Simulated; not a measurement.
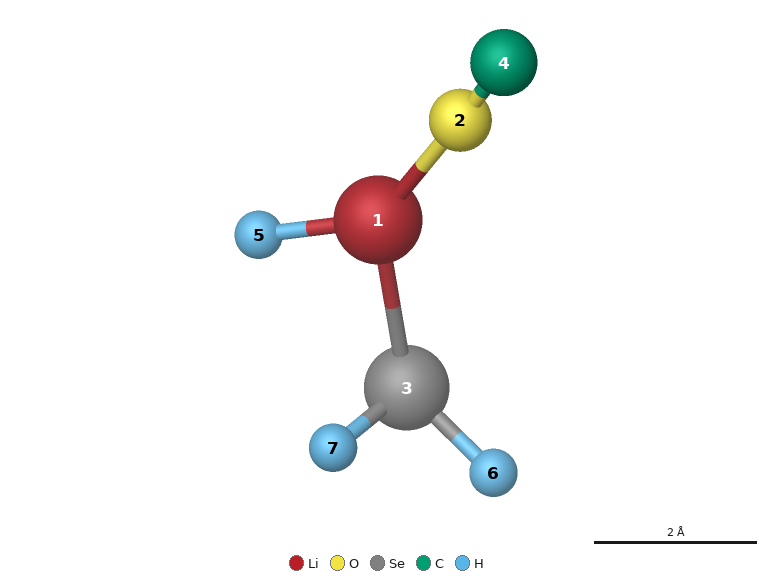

Orthographic view with a scale bar. The computed structure is the end point of a PBE-D4/def2-SVP optimisation. No frequency run is at hand to confirm it as a minimum.

Reconstruct the coordinates (Å) as seen: x to the right, y up, z towards the viewer, origin at the mean of the atomic positions.

```xyz
7
CH3LiOSe
Li  -0.33   0.72   0.07
O    0.69   1.96   1.30
Se   0.02  -1.36  -1.28
C    1.23   2.68   2.02
H   -1.82   0.54  -0.62
H    1.10  -2.42  -1.09
H   -0.89  -2.11  -0.39
```

Time and hardware: the calculation behind this (7 atoms in its input) took 1.9 min (wall time) on 2 threads of Arm Neoverse V2. The host was shared, so the time is rough. The program was a development build.
